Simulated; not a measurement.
# CaScBe2: one candidate structure, part 2 of 2

Aim: relax CaScBe2 from this start, MAX phase (211) type (P6_3/mmc, No. 194), and see where it ends.

DFT PBE, scalar-relativistic, plane waves, PAW.

### Step 4. The relaxation

input.yaml reads:

```yaml
crystal:
  lattice:
    - [3.5150902164, 0.0, 0.0]
    - [-1.7575451082, 3.044157424, 0.0]
    - [0.0, 0.0, 15.6495757254]
  atoms:
    - { symbol: Ca, position: [0.3333333333, 0.6666666667, 0.75] }
    - { symbol: Ca, position: [0.6666666667, 0.3333333333, 0.25] }
    - { symbol: Sc, position: [0.0, 0.0, 0.5] }
    - { symbol: Sc, position: [0.0, 0.0, 0.0] }
    - { symbol: Be, position: [0.3333333333, 0.6666666667, 0.3858352195] }
    - { symbol: Be, position: [0.6666666667, 0.3333333333, 0.8858352195] }
    - { symbol: Be, position: [0.6666666667, 0.3333333333, 0.6141647805] }
    - { symbol: Be, position: [0.3333333333, 0.6666666667, 0.1141647805] }
basis:
  ecutwfc: 420
kpoints:
  mp_grid: { grid: [12, 12, 4] }
hamiltonian:
  xc: pbe
scf:
  occupations: { method: gaussian, width: 0.1 }
output:
  forces: true
  stress: true
  eigenvalues: true
relax:
  adjacent_minimum: "off"
  f_tol: 0.01
  max_steps: 80
  cell: { stress_tol: 0.05 }
```

Launch:

```console
$ dft run input.yaml --threads 1 --pin off --max-ram 2560MiB --backend cpu --events-out ev --progress --plain --runs-dir out
```

Log:

```text
Warning: RAYON_NUM_THREADS=1 ignored (pool sized by the plan → 1); use --threads N
Engine: dft, aarch64-unknown-linux-gnu
Pseudopotentials: kind: paw
Pseudopotential: Ca, paw, valence charge 10, recommended cutoff 420 eV (normal), Ca.paw
Pseudopotential: Sc, paw, valence charge 11, recommended cutoff 420 eV (normal), Sc.paw
Pseudopotential: Be, paw, valence charge 2, recommended cutoff 420 eV (normal), Be.paw
Functional definition: PBE
  parameter kappa = 0.804
  parameter beta = 0.06672455060314922
  exchange = pbe_x(kappa = kappa, mu = beta*pi^2/3)
  correlation = pbe_c(beta = beta)
Crystal: 8 atoms, lattice volume = 167.458 Å³
Basis set: ecut = 420 eV, 3275 PW (Γ), exchange–correlation on 48×48×216 points (8 copies of the dense FFT grid, shifted against one another)
Bands: 33, of which v1, the nominal top of the filled ones, is band 25 counted from 1 (24 counted from 0)
Symmetry: 24 space group operations
Space group: P63/mmc (ITA 194), of the structure as read, at distance tolerance 5.5e-5 Å
k-points: 57 of 576
Non-local potential: Ca, projectors of the file, l = 0: 3, l = 1: 2, l = 2: 2
Non-local potential: Sc, projectors of the file, l = 0: 3, l = 1: 2, l = 2: 3, l = 3: 1
Non-local potential: Be, projectors of the file, l = 0: 2, l = 1: 2, l = 2: 1
PAW form: soft (Blöchl's): semilocal exchange-correlation on the pseudo side does not see the compensation charge
PAW one-centre angular grid: Ca, 110 points (default); XC on 64 Gauss nodes
PAW one-centre angular grid: Sc, 590 points (default); XC on 64 Gauss nodes
PAW one-centre angular grid: Be, 110 points (default); XC on 64 Gauss nodes
Initial density: superposition of atomic densities (neutral atoms: chi_scale 0, normalization atom), corrected by the library's trained network
Initial wavefunctions: pseudopotential atomic-orbital guess
Functional: x = pbe(κ = 0.804, μ = 0.2195149727645171), c = pbe(β = 0.06672455060314922)
SCF iter   1: F=—  HF=-8271.772783 eV  |F-HF|=—  |Δ(HF+E_count)|=         —  Δρ=3.19e-3  dr2=1.29e-1  ethr=1.77e-3  ⟨swp⟩=7.5  Hψ=9430  notcnv=0
preconditioner: auto → Kerker (q_TF=auto, 2.230 Å⁻¹)  [metal: Δε(μ)=0.004 eV  Ē_g=3.136 eV  σ=0.100 eV  W_gap=0.02  n_scr=40 (ndim 8)  ℏωp=12.2 eV  f_vac=0.000  D(μ)=7.07/eV (n_scr^D=66)]
SCF iter   2: F=—  HF=-8271.764585 eV  |F-HF|=—  |Δ(HF+E_count)|=   8.20e-3  Δρ=1.69e-3  dr2=2.31e-2  ethr=2.58e-4  ⟨swp⟩=1.0  Hψ=2337  notcnv=0  defer=1
SCF iter   3: F=—  HF=-8271.761775 eV  |F-HF|=—  |Δ(HF+E_count)|=   2.81e-3  Δρ=5.21e-4  dr2=2.01e-3  ethr=4.61e-5  ⟨swp⟩=2.0  Hψ=2013  notcnv=0  defer=1
SCF iter   4: F=—  HF=-8271.761545 eV  |F-HF|=—  |Δ(HF+E_count)|=   2.31e-4  Δρ=1.41e-4  dr2=5.55e-5  ethr=4.02e-6  ⟨swp⟩=2.0  Hψ=2112  notcnv=0  defer=1
SCF iter   5: F=—  HF=-8271.761475 eV  |F-HF|=—  |Δ(HF+E_count)|=   6.98e-5  Δρ=3.66e-5  dr2=3.43e-6  ethr=1.11e-7  ⟨swp⟩=2.0  Hψ=2150  notcnv=0  defer=1
SCF iter   6: F=—  HF=-8271.761475 eV  |F-HF|=—  |Δ(HF+E_count)|=   3.88e-7  Δρ=9.24e-6  dr2=1.51e-7  ethr=6.86e-9  ⟨swp⟩=2.3  Hψ=2512  notcnv=0  defer=1
SCF iter   7: F=-8271.761475 eV  HF=-8271.761475 eV  |F-HF|=8.88e-10  |Δ(HF+E_count)|=   1.81e-8  Δρ=2.01e-6  dr2=9.28e-9  ethr=2.00e-10  ⟨swp⟩=8.5  Hψ=7139  notcnv=0
SCF 1 converged in 7 iterations: F = -8271.761475 eV  dr2 = 9.28e-9
relax step   1: F+E_penalty+E_count = -8271.76147531 eV  Δ(F+E_penalty+E_count) = +0.000e0 eV  max|allowed force component| = 7.959e-3 eV/Å  Δτ_max = 0.0000 Å  P = +0.366 GPa  Ω = 167.458 Å³  (7 SCF iters, dr2 threshold 1.00e-7 eV, accepted)
Crystal: 8 atoms, lattice volume = 170.218 Å³
Basis set: ecut = 420 eV, 3287 PW (Γ), exchange–correlation on 48×48×216 points (8 copies of the dense FFT grid, shifted against one another)
Initial density: handed on by an earlier stage of this run
Initial wavefunctions: those handed on with the density
iter 1 solved again at ethr=3.41e-5 eV; its pass at ethr=3.10e-3 eV (dr2=1.71e-2 eV) is discarded
SCF iter   1: F=—  HF=-8271.763216 eV  |F-HF|=—  |Δ(HF+E_count)|=         —  Δρ=1.22e-3  dr2=1.76e-2  ethr=3.41e-5  ⟨swp⟩=1.2  Hψ=8735  notcnv=0
preconditioner: auto → Kerker (q_TF=auto, 2.224 Å⁻¹)  [metal: Δε(μ)=0.003 eV  Ē_g=3.090 eV  σ=0.100 eV  W_gap=0.02  n_scr=40 (ndim 8)  ℏωp=12.1 eV  f_vac=0.000  D(μ)=7.35/eV (n_scr^D=68)]
SCF iter   2: F=—  HF=-8271.761940 eV  |F-HF|=—  |Δ(HF+E_count)|=   1.28e-3  Δρ=4.24e-4  dr2=1.95e-3  ethr=3.41e-5  ⟨swp⟩=1.1  Hψ=1890  notcnv=0
SCF iter   3: F=—  HF=-8271.761788 eV  |F-HF|=—  |Δ(HF+E_count)|=   1.52e-4  Δρ=1.41e-4  dr2=4.06e-5  ethr=3.90e-6  ⟨swp⟩=1.6  Hψ=2012  notcnv=0
SCF iter   4: F=—  HF=-8271.761730 eV  |F-HF|=—  |Δ(HF+E_count)|=   5.85e-5  Δρ=2.70e-5  dr2=2.00e-6  ethr=8.12e-8  ⟨swp⟩=2.3  Hψ=2665  notcnv=0
iter 5 did not close the SCF: its close was put off for the readings that it lacked (scf_convergence_deferred on its scf_iter line)
SCF iter   5: F=-8271.761730 eV  HF=-8271.761730 eV  |F-HF|=5.17e-10  |Δ(HF+E_count)|=   8.22e-8  Δρ=5.70e-6  dr2=8.85e-8  ethr=4.00e-9  ⟨swp⟩=2.2  Hψ=2309  notcnv=0
SCF iter   6: F=-8271.761730 eV  HF=-8271.761730 eV  |F-HF|=9.15e-9  |Δ(HF+E_count)|=   1.34e-8  Δρ=1.63e-6  dr2=1.46e-8  ethr=1.77e-10  ⟨swp⟩=3.3  Hψ=6438  notcnv=0
SCF 2 converged in 6 iterations: F = -8271.761730 eV  dr2 = 1.46e-8
relax step   2: F+E_penalty+E_count = -8271.76172994 eV  Δ(F+E_penalty+E_count) = -2.546e-4 eV  max|allowed force component| = 3.353e-2 eV/Å  Δτ_max = 0.0099 Å  P = -0.391 GPa  Ω = 170.218 Å³  energy of the carried Pulay correction = -2.855e-4 eV  (6 SCF iters, dr2 threshold 8.00e-7 eV, accepted)
Crystal: 8 atoms, lattice volume = 168.745 Å³
iter 1 solved again at ethr=2.55e-5 eV; its pass at ethr=3.10e-3 eV (dr2=1.28e-2 eV) is discarded
SCF iter   1: F=—  HF=-8271.765624 eV  |F-HF|=—  |Δ(HF+E_count)|=         —  Δρ=1.00e-3  dr2=1.34e-2  ethr=2.55e-5  ⟨swp⟩=1.0  Hψ=7722  notcnv=0
preconditioner: auto → Kerker (q_TF=auto, 2.228 Å⁻¹)  [metal: Δε(μ)=0.001 eV  Ē_g=3.111 eV  σ=0.100 eV  W_gap=0.00  n_scr=40 (ndim 8)  ℏωp=12.1 eV  f_vac=0.000  D(μ)=7.46/eV (n_scr^D=68)]
SCF iter   2: F=—  HF=-8271.764694 eV  |F-HF|=—  |Δ(HF+E_count)|=   9.30e-4  Δρ=3.19e-4  dr2=1.54e-3  ethr=2.55e-5  ⟨swp⟩=1.0  Hψ=1881  notcnv=0
SCF iter   3: F=—  HF=-8271.764576 eV  |F-HF|=—  |Δ(HF+E_count)|=   1.18e-4  Δρ=9.58e-5  dr2=2.43e-5  ethr=3.08e-6  ⟨swp⟩=1.5  Hψ=1957  notcnv=0
SCF iter   4: F=—  HF=-8271.764489 eV  |F-HF|=—  |Δ(HF+E_count)|=   8.69e-5  Δρ=1.87e-5  dr2=6.46e-7  ethr=4.86e-8  ⟨swp⟩=2.9  Hψ=3276  notcnv=0
iter 5 did not close the SCF: its close was put off for the readings that it lacked (scf_convergence_deferred on its scf_iter line)
SCF iter   5: F=-8271.764489 eV  HF=-8271.764489 eV  |F-HF|=1.11e-8  |Δ(HF+E_count)|=   2.93e-8  Δρ=3.67e-6  dr2=3.46e-8  ethr=1.29e-9  ⟨swp⟩=2.2  Hψ=2258  notcnv=0
SCF iter   6: F=-8271.764489 eV  HF=-8271.764489 eV  |F-HF|=3.33e-10  |Δ(HF+E_count)|=   2.44e-9  Δρ=1.08e-6  dr2=2.92e-9  ethr=6.92e-11  ⟨swp⟩=3.2  Hψ=6181  notcnv=0
SCF 3 converged in 6 iterations: F = -8271.764489 eV  dr2 = 2.92e-9
relax step   3: F+E_penalty+E_count = -8271.76448880 eV  Δ(F+E_penalty+E_count) = -2.759e-3 eV  max|allowed force component| = 6.555e-4 eV/Å  Δτ_max = 0.0084 Å  P = -0.039 GPa  Ω = 168.745 Å³  energy of the carried Pulay correction = -1.348e-4 eV  (6 SCF iters, dr2 threshold 3.88e-7 eV, accepted)
Crystal: 8 atoms, lattice volume = 168.502 Å³
iter 1 solved again at ethr=4.77e-7 eV; its pass at ethr=3.10e-3 eV (dr2=2.39e-4 eV) is discarded
SCF iter   1: F=—  HF=-8271.764771 eV  |F-HF|=—  |Δ(HF+E_count)|=         —  Δρ=1.69e-4  dr2=2.54e-4  ethr=4.77e-7  ⟨swp⟩=2.8  Hψ=9063  notcnv=0
preconditioner: auto → Kerker (q_TF=auto, 2.228 Å⁻¹)  [metal: Δε(μ)=0.003 eV  Ē_g=3.110 eV  σ=0.100 eV  W_gap=0.02  n_scr=40 (ndim 8)  ℏωp=12.1 eV  f_vac=0.000  D(μ)=7.50/eV (n_scr^D=68)]
SCF iter   2: F=—  HF=-8271.764753 eV  |F-HF|=—  |Δ(HF+E_count)|=   1.77e-5  Δρ=7.62e-5  dr2=3.24e-5  ethr=4.77e-7  ⟨swp⟩=1.1  Hψ=1885  notcnv=0
SCF iter   3: F=—  HF=-8271.764662 eV  |F-HF|=—  |Δ(HF+E_count)|=   9.13e-5  Δρ=2.59e-5  dr2=3.07e-6  ethr=6.49e-8  ⟨swp⟩=1.1  Hψ=1899  notcnv=0
SCF iter   4: F=—  HF=-8271.764661 eV  |F-HF|=—  |Δ(HF+E_count)|=   2.97e-7  Δρ=7.81e-6  dr2=2.24e-7  ethr=6.14e-9  ⟨swp⟩=1.9  Hψ=2149  notcnv=0
iter 5 did not close the SCF: its close was put off for the readings that it lacked (scf_convergence_deferred on its scf_iter line)
SCF iter   5: F=-8271.764661 eV  HF=-8271.764661 eV  |F-HF|=3.47e-10  |Δ(HF+E_count)|=   3.86e-8  Δρ=1.77e-6  dr2=5.51e-9  ethr=4.49e-10  ⟨swp⟩=2.3  Hψ=3189  notcnv=0
SCF iter   6: F=-8271.764661 eV  HF=-8271.764661 eV  |F-HF|=1.34e-9  |Δ(HF+E_count)|=  9.00e-10  Δρ=5.32e-7  dr2=1.70e-9  ethr=1.10e-11  ⟨swp⟩=2.0  Hψ=5505  notcnv=0
SCF 4 converged in 6 iterations: F = -8271.764661 eV  dr2 = 1.70e-9
relax step   4: F+E_penalty+E_count = -8271.76466144 eV  Δ(F+E_penalty+E_count) = -1.726e-4 eV  max|allowed force component| = 1.738e-3 eV/Å  Δτ_max = 0.0005 Å  P = +0.011 GPa  Ω = 168.502 Å³  energy of the carried Pulay correction = -1.102e-4 eV  (6 SCF iters, dr2 threshold 1.18e-8 eV, accepted)
Initial wavefunctions: pseudopotential atomic-orbital guess (no wavefunctions were taken with the density)
iter 1 solved again at ethr=4.99e-6 eV; its pass at ethr=3.10e-3 eV (dr2=2.49e-3 eV) is discarded
SCF iter   1: F=—  HF=-8271.764860 eV  |F-HF|=—  |Δ(HF+E_count)|=         —  Δρ=1.11e-5  dr2=3.75e-8  ethr=4.99e-6  ⟨swp⟩=2.3  Hψ=12183  notcnv=0
eigensolver tolerance schedule: the retry pair's looser diagonalisation over-reported the residual by 66587.02 of it (diagonalisation noise at an unbounded share of the residual, at the tolerance the schedule requests for it); recorded, not acted on — ethr = c·dr2/N_el stays at c = 1.0e-1
preconditioner: auto → Kerker (q_TF=auto, 2.228 Å⁻¹)  [metal: Δε(μ)=0.006 eV  Ē_g=3.110 eV  σ=0.100 eV  W_gap=0.03  n_scr=40 (ndim 8)  ℏωp=12.1 eV  f_vac=0.000  D(μ)=7.50/eV (n_scr^D=68)]
SCF iter   2: F=—  HF=-8271.764774 eV  |F-HF|=—  |Δ(HF+E_count)|=   8.67e-5  Δρ=6.27e-6  dr2=8.52e-9  ethr=7.49e-11  ⟨swp⟩=3.2  Hψ=4674  notcnv=0
SCF iter   3: F=—  HF=-8271.764774 eV  |F-HF|=—  |Δ(HF+E_count)|=   7.66e-8  Δρ=2.78e-6  dr2=2.02e-9  ethr=1.70e-11  ⟨swp⟩=1.6  Hψ=2829  notcnv=0
SCF iter   4: F=—  HF=-8271.764774 eV  |F-HF|=—  |Δ(HF+E_count)|=   1.74e-8  Δρ=1.96e-7  dr2=8.48e-11  ethr=4.03e-12  ⟨swp⟩=2.3  Hψ=3165  notcnv=0
iter 5 did not close the SCF: its close was put off for the readings that it lacked (scf_convergence_deferred on its scf_iter line)
SCF iter   5: F=-8271.764774 eV  HF=-8271.764774 eV  |F-HF|=1.09e-11  |Δ(HF+E_count)|=  1.82e-12  Δρ=8.12e-8  dr2=1.79e-11  ethr=1.00e-12  ⟨swp⟩=1.0  Hψ=1881  notcnv=0
iter 6 did not close the SCF: its close was put off for the readings that it lacked (scf_convergence_deferred on its scf_iter line)
SCF iter   6: F=-8271.764774 eV  HF=-8271.764774 eV  |F-HF|=0.00e0  |Δ(HF+E_count)|=  7.28e-12  Δρ=3.04e-8  dr2=2.02e-12  ethr=1.00e-12  ⟨swp⟩=1.0  Hψ=1881  notcnv=0
iter 7 did not close the SCF: its close was put off for the readings that it lacked (scf_convergence_deferred on its scf_iter line)
SCF iter   7: F=-8271.764774 eV  HF=-8271.764774 eV  |F-HF|=1.82e-12  |Δ(HF+E_count)|=    0.00e0  Δρ=7.66e-9  dr2=1.25e-13  ethr=1.00e-12  ⟨swp⟩=1.0  Hψ=1881  notcnv=0
iter 8 did not close the SCF: its close was put off for the readings that it lacked (scf_convergence_deferred on its scf_iter line)
SCF iter   8: F=-8271.764774 eV  HF=-8271.764774 eV  |F-HF|=0.00e0  |Δ(HF+E_count)|=    0.00e0  Δρ=4.25e-9  dr2=3.37e-14  ethr=1.00e-12  ⟨swp⟩=1.0  Hψ=1881  notcnv=0
SCF iter   9: F=-8271.764774 eV  HF=-8271.764774 eV  |F-HF|=0.00e0  |Δ(HF+E_count)|=    0.00e0  Δρ=9.42e-10  dr2=1.54e-15  ethr=1.00e-12  ⟨swp⟩=1.3  Hψ=4153  notcnv=0
SCF 5 converged in 9 iterations: F = -8271.764774 eV  dr2 = 1.54e-15
relax step   5: F+E_penalty+E_count = -8271.76477385 eV  Δ(F+E_penalty+E_count) = -1.124e-4 eV  max|allowed force component| = 1.714e-3 eV/Å  Δτ_max = 0.0000 Å  P = +0.011 GPa  Ω = 168.502 Å³  stress off target by 3.78e-2 GPa  SCF on the basis re-selected at this cell (its energy is not comparable with the rows above)  (9 SCF iters)
basis re-selected at this cell: Δ(F+E_penalty+E_count) = -1.124e-4 eV, ΔP = +0.000 GPa vs the last step (what re-selecting the basis moved, of the pressure what is left beyond the Pulay correction that the steps carried, after the strain that the cell walked since its last selection, with what the two solves' SCF thresholds leave and, on support functions, any second-order correction that the steps lacked; it is no measure of the basis error at this ecutwfc). This SCF's stress stands 3.78e-2 GPa from its target on what of the cell is left free (relax.cell.stress_tol is 5.00e-2 GPa) and its largest allowed force component is 1.71e-3 eV/Å (relax.f_tol is 1.00e-2 eV/Å): within both
SCF converged after 9 iterations
Free energy (F): -8271.764774 eV
Harris-Foulkes:  -8271.764774 eV  (|F-HF|=0.00e0)
Internal energy: -8271.727263 eV  (E = F + TS)
E sigma→0 (E₀):  -8271.746019 eV
Entropy (-TS):   -0.037510 eV (-4.689 meV/atom)
Fermi energy:    6.104271 eV
--- Per-component energies (eV) ---
  E_band       = -685.193671
  E_kinetic    = 1139.707904
  E_local      = -3645.714963  (includes V_loc(G=0)·N_el)
  E_nonlocal   = 314.020736
  E_hartree    = 1272.069632
  E_xc         = -552.582923
  E_vxc        = -671.273660  (∫ρ·V_xc dr)
  E_paw        = -3865.447304  (= ΣΔE_a)
  E_vpaw       = -366.072958  (= ΣTr[D̂ρ^β])
  E_aug_tail   = 0.000006  (compensation charges beyond the density's cutoff)
  E_ewald      = -2933.780352
  E_smearing   = -0.037510  (= −TS)
  E_closure    = 0.000000  (closes the sum)
  Σ components = -8271.764774   (vs F -8271.764774, Δ=0.00e0)
--- Forces (eV/Å), atoms counted from 1 ---
  atom   1  Ca     0.00000000     0.00000000    -0.00000000
  atom   2  Ca    -0.00000000    -0.00000000     0.00000000
  atom   3  Sc    -0.00000000    -0.00000000     0.00000000
  atom   4  Sc    -0.00000000    -0.00000000     0.00000000
  atom   5  Be     0.00000000    -0.00000000    -0.00171438
  atom   6  Be     0.00000000     0.00000000    -0.00171438
  atom   7  Be     0.00000000     0.00000000     0.00171438
  atom   8  Be    -0.00000000    -0.00000000     0.00171438
  max |Σ_I F_I| component: 4.05e-18 eV/Å
--- Stress (GPa, compression-positive) ---
       -0.001823       0.000000      -0.000000
        0.000000      -0.001823      -0.000000
       -0.000000      -0.000000       0.037832
  P = ⅓ Tr σ = 0.0114 GPa (0.114 kbar)
--- Band table (eV; the first three rows and the last of 57) ---
  k-point 0: bands = ["-43.2885", "-43.2885", "-34.5757", "-34.5757", "-21.9770", "-21.9769", "-21.7887", "-21.7887", "-21.7887", "-21.7887", "-15.5906", "-15.5905", "-15.4785", "-15.4785", "-15.4785", "-15.4785", "0.3321", "0.7524", "1.1948", "2.3591", "3.0570", "4.7974", "5.2426", "6.7828", "7.5283", "7.5283", "7.5437", "7.5437", "8.1196", "8.5883", "8.6099", "8.6099", "8.6476"]
  k-point 1: bands = ["-43.2885", "-43.2885", "-34.5757", "-34.5757", "-21.9770", "-21.9769", "-21.7887", "-21.7887", "-21.7887", "-21.7887", "-15.5906", "-15.5905", "-15.4785", "-15.4785", "-15.4785", "-15.4785", "0.3688", "0.6363", "1.3743", "2.1095", "3.3457", "4.3978", "5.6365", "6.5914", "7.5305", "7.5305", "7.5414", "7.5414", "8.2278", "8.5451", "8.6143", "8.6143", "8.6407"]
  k-point 2: bands = ["-43.2885", "-43.2885", "-34.5757", "-34.5757", "-21.9770", "-21.9770", "-21.7887", "-21.7887", "-21.7887", "-21.7887", "-15.5905", "-15.5905", "-15.4785", "-15.4785", "-15.4785", "-15.4785", "0.4757", "0.4757", "1.7202", "1.7202", "3.8530", "3.8530", "6.1564", "6.1564", "7.5360", "7.5360", "7.5360", "7.5360", "8.4150", "8.4150", "8.6263", "8.6263", "8.6263"]
  k-point 56: bands = ["-43.2709", "-43.2709", "-34.5312", "-34.5312", "-21.9511", "-21.9511", "-21.8936", "-21.8936", "-21.8936", "-21.8936", "-15.7140", "-15.7140", "-15.7056", "-15.7056", "-15.5251", "-15.5251", "4.4067", "4.4067", "4.4737", "4.4737", "5.1645", "5.1645", "5.1768", "5.1768", "5.4822", "5.4822", "5.9878", "5.9878", "6.1264", "6.1264", "6.6927", "6.6927", "8.7829"]
--- Relaxed structure (4 steps of the walk, 4 accepted, 1 SCFs on fresh bases) ---
  F+E_penalty+E_count = -8271.76477385 eV   max|allowed force component| = 1.714e-3 eV/Å   (the final SCF, on the basis selected at the relaxed cell)
  cell:  # Å, volume = 168.5017 Å³
    - [3.506985571162563, 0.0, -7.983406948641741e-34]
    - [-1.7534927855812814, 3.037138595332259, 4.834301465307478e-19]
    - [-6.470652862700846e-33, 2.4852448912242738e-18, 15.819969090222271]
  atoms:
    - { symbol: Ca, position: [0.33333333333333326, 0.6666666666666665, 0.7499999999999999] }
    - { symbol: Ca, position: [0.6666666666666666, 0.33333333333333326, 0.24999999999999997] }
    - { symbol: Sc, position: [4.81482486096809e-34, -3.851859888774472e-34, 0.49999999999999994] }
    - { symbol: Sc, position: [4.747962467202884e-34, -3.4825372811015175e-34, 1.385599445646049e-20] }
    - { symbol: Be, position: [0.33333333333333326, 0.6666666666666665, 0.3859007042864538] }
    - { symbol: Be, position: [0.6666666666666666, 0.33333333333333326, 0.8859007042864537] }
    - { symbol: Be, position: [0.6666666666666666, 0.33333333333333326, 0.614099295713546] }
    - { symbol: Be, position: [0.33333333333333326, 0.6666666666666665, 0.1140992957135461] }
```

Run time: 1.8 min. Hardware: 1 thread of Arm Neoverse V1, shared host; peak memory 0.56 GiB.

Relaxation path:

```
step  energy from step 1 (eV/cell)  largest force component (eV/Å)  pressure (GPa)  volume (Å³)
   1                        0.0000                          0.0080            0.37       167.46
   2                       -0.0003                          0.0335           -0.39       170.22
   3                       -0.0030                          0.0007           -0.04       168.75
   4                       -0.0032                          0.0017            0.01       168.50
   5                       -0.0033                          0.0017            0.01       168.50
```

Step 1 is the start. Step 5 repeats the geometry before it on a plane-wave basis chosen anew for that cell, so its energy need not be comparable with the rows above.

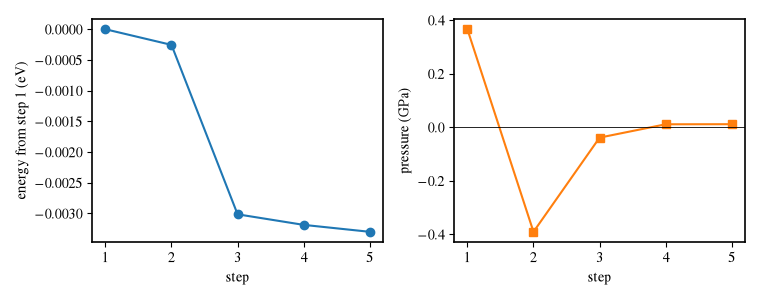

Energy and pressure along the relaxation.

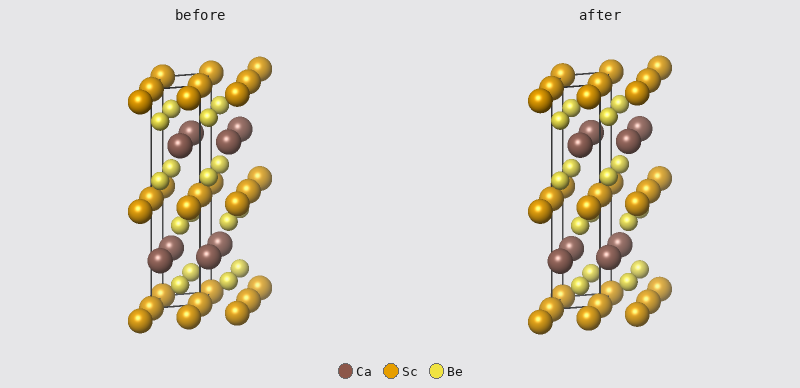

The structure before (left) and after (right) the relaxation, drawn at the same scale.

|  | before | after | change |
| --- | --- | --- | --- |
| a (Å) | 3.515 | 3.507 | -0.2 % |
| b (Å) | 3.515 | 3.507 | -0.2 % |
| c (Å) | 15.650 | 15.820 | +1.1 % |
| volume (Å³/atom) | 20.93 | 21.06 | +0.6 % |
| shortest distance (Å) | 2.704 | 2.713 | +0.3 % |
| space group (0.01 Å) | P6_3/mmc | P6_3/mmc | same |

Forces and stress were held to the start's 24 operations: a distortion of lower symmetry was not tested.

### Step 5. Results

What follows sums up all 2 parts. Changes of volume or cell count from the first structure of part 1.

Formation energies count from the elements, computed with the same settings in runs not shown here.

```
                          quantity                                                                        value
                              cell  a = 3.507 Å, b = 3.507 Å, c = 15.820 Å, α = 90.00°, β = 90.00°, γ = 120.00°
                       space group                                                           P6_3/mmc (No. 194)
                            volume                                                                21.06 Å³/atom
                   gap on the mesh                                                                 none (metal)
formation energy from the elements                                                               +0.582 eV/atom
```

The space group stayed P6_3/mmc, and from the first guess the volume went from 14.69 to 21.06 Å³/atom. The formation energy of +0.58 eV/atom is positive, so the elements lie lower than this structure; another structure of the compound can lie lower.
